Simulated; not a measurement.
# 2H-MoS₂ monolayer: how its atoms lie

2H-MoS₂ monolayer; a = 3.154 Å in the plane. Cell and atoms were relaxed with PBE with D3(BJ) dispersion.

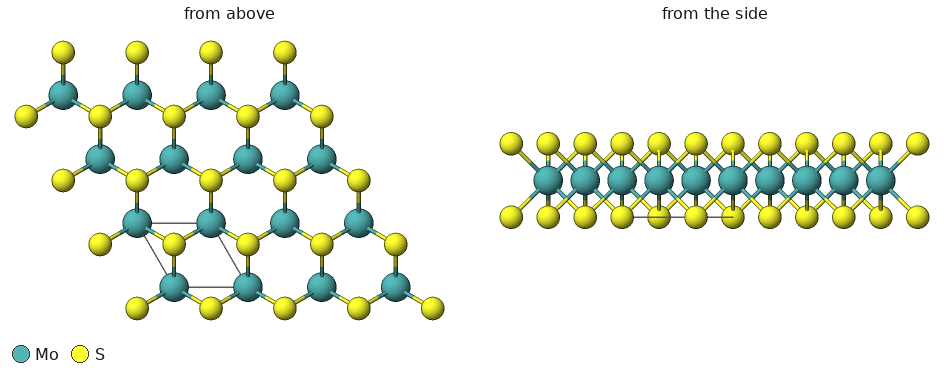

From bottom to top the planes hold S, Mo, S, and the layer measures 3.13 Å from the lowest to the highest nuclei. Each Mo has six S neighbours, 2.40 Å away, at the corners of a trigonal prism. Seen from above, the lower neighbours of Mo hide right under the upper ones, as in any trigonal prism that stands upright.

Run time: 11 s on 4 threads of Intel Xeon 6975P-C (Granite Rapids), shared host (cell relaxation, PBE-D3(BJ), MoS2, 3 atoms, k-mesh 12×12×1, cutoff 420 eV).
